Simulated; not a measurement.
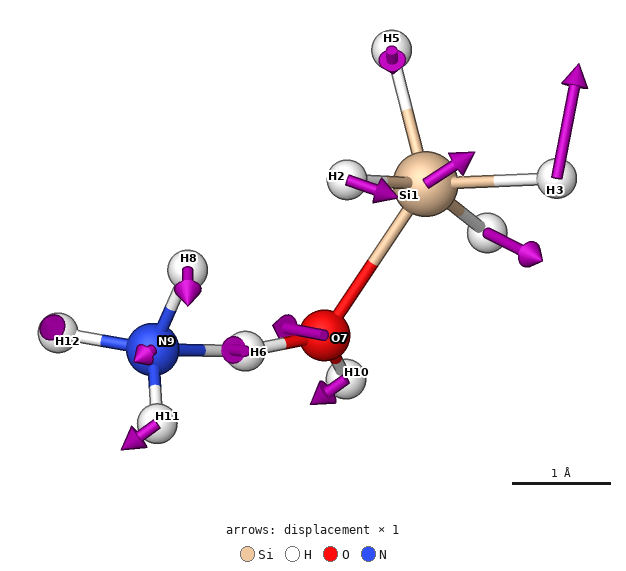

A relaxation of SiNH9O (started from a transition state, displaced along its imaginary mode). The starting structure is drawn; purple arrows show the displacements, at their true length. The two geometries are superimposed by the best rigid fit.

The picture is a ball-and-stick view, seen from a free direction.

The calculation used RKS PBE0-D4/def2-TZVP.

Input
```yaml
crystal:
  periodic: [false, false, false]
  atoms:
    - {symbol: Si, position_ang: [-1.032997, 0.069749, -1.174350]}
    - {symbol: H, position_ang: [0.383871, -0.032871, -1.229840]}
    - {symbol: H, position_ang: [-1.302902, -1.046494, -2.185332]}
    - {symbol: H, position_ang: [-2.514037, 0.080111, -0.605939]}
    - {symbol: H, position_ang: [-1.169124, 1.414553, -1.850647]}
    - {symbol: H, position_ang: [0.241987, -0.072317, 1.001034]}
    - {symbol: O, position_ang: [-0.699970, -0.152538, 0.669984]}
    - {symbol: H, position_ang: [1.808447, 0.039292, 0.111249]}
    - {symbol: N, position_ang: [1.639369, -0.036864, 1.092445]}
    - {symbol: H, position_ang: [-1.503971, -0.142685, 1.209270]}
    - {symbol: H, position_ang: [2.095891, -0.886049, 1.403440]}
    - {symbol: H, position_ang: [2.053435, 0.766014, 1.558585]}
basis:
  gaussian: {orbitals: def2-TZVP}
hamiltonian: {xc: pbe0, dispersion: d4}
relax: {f_tol: 0.005, max_steps: 200}
```

Launched with:
```bash
dft run in.yaml --threads 4 --pin off --events-out ev --progress --plain --max-ram 9574MiB
```

**Atoms of which element are displaced furthest, and by how much?**

Hydrogen: up to 1.21 Å, against 0.87 Å for oxygen.

**Describe the change and its energy.**

The atom that moves furthest after the best rigid fit is H3 (1.21 Å). By element the largest moves are H 1.21 Å, O 0.87 Å, Si 0.62 Å, N 0.30 Å. Near-neighbour distances that change, for instance: Si1–O7 1.887 → 2.934 Å, H6–N9 1.401 → 1.888 Å, Si1–H4 1.586 → 1.483 Å, Si1–H2 1.422 → 1.486 Å. Bonds break: Si1–O7 (1.89 → 2.93 Å). Among the angles between lasting bonds that change: H2–Si1–H4 160.9° → 111.1°, H6–O7–H10 126.6° → 105.8°, H4–Si1–H5 94.0° → 112.4°. Over 39 accepted moves (46 points after the start) the energy falls by 120.1 kJ/mol. The largest force component goes from 3.1 to 0.0047 eV/Å. The line search rejected the trial steps at points 13, 16, 19, 24, 30, 34 of the run, counted from 0. 1 step only repeated the SCF at the same geometry. The forces were under the threshold at step 32 (counted from 0), but the run went on from there. Cost: 25 s on 4 threads of AMD EPYC 9R45 96-Core, with other jobs on the host.
